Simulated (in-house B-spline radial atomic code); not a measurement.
Tl²⁺, Pb²⁺, Bi²⁺, Po²⁺, At²⁺ and Rn²⁺. The calculation used Hartree–Fock, non-relativistic against Dirac–Coulomb (a B-spline radial atomic code).

Before looking at the plot, say what to expect. Its caption: The effect of relativity on the mean radius of the outermost shell, taken as the one with the largest non-relativistic radius (j-weighted means).

The strongest contraction is in Tl²⁺ (6s, 2.64 to 2.34 bohr, −11 %). No shell expands; the smallest change is in Rn²⁺ (6p, 2.33 to 2.25 bohr, −3.5 %).

Here it is:

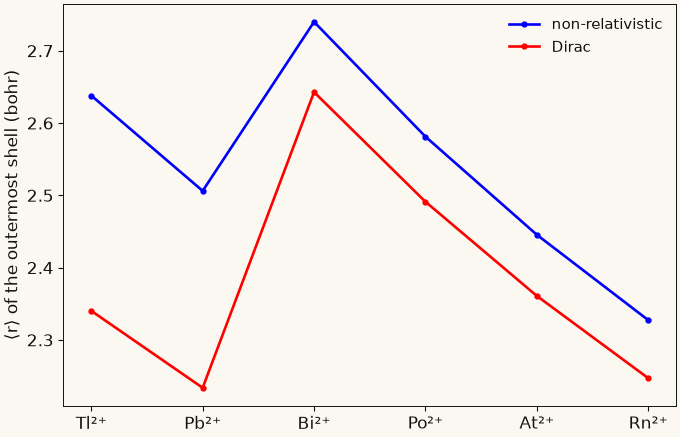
